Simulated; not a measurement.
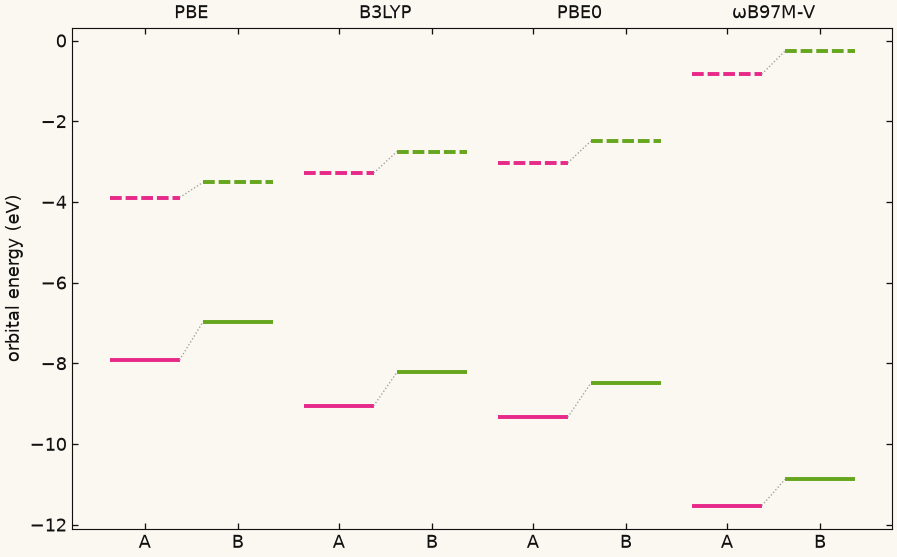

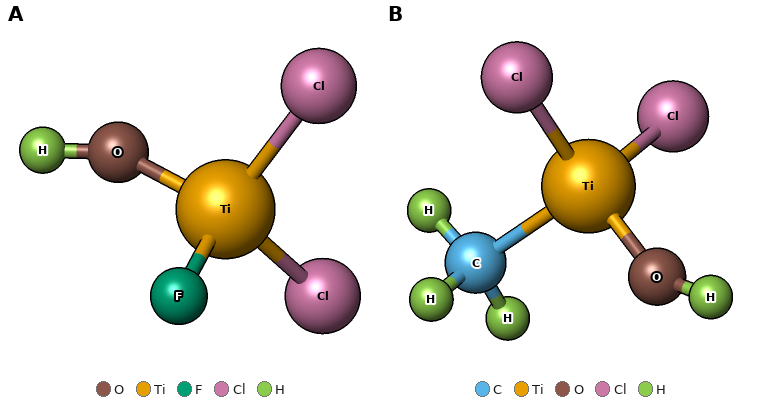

One change: A, TiHOCl₂F (SMILES [OH][Ti]([F])([Cl])[Cl]), becomes B, CH₄Cl₂OTi (SMILES [CH3][Ti]([OH])([Cl])[Cl]). F on Ti is replaced by CH₃. HOMO (solid) and LUMO (dashed) computed in def2-TZVPP at PBE0-D4/def2-TZVP geometries, both minima by their frequencies, gas phase.

What does the change do to HOMO and LUMO?

Answer. PBE: the HOMO rises by 0.94 eV, the LUMO rises by 0.37 eV, and the separation goes from 4.03 to 3.46 eV. B3LYP: the HOMO rises by 0.83 eV, the LUMO rises by 0.53 eV, and the separation goes from 5.77 to 5.47 eV. PBE0: the HOMO rises by 0.85 eV, the LUMO rises by 0.54 eV, and the separation goes from 6.30 to 6.00 eV. ωB97M-V: the HOMO rises by 0.66 eV, the LUMO rises by 0.58 eV, and the separation goes from 10.70 to 10.62 eV.

Do the functionals agree on the effect?

Answer. They agree on the direction for both levels; the HOMO shift lies between 0.66 and 0.94 eV and the LUMO shift between 0.37 and 0.58 eV, while the separations themselves differ by up to 7.2 eV between functionals.
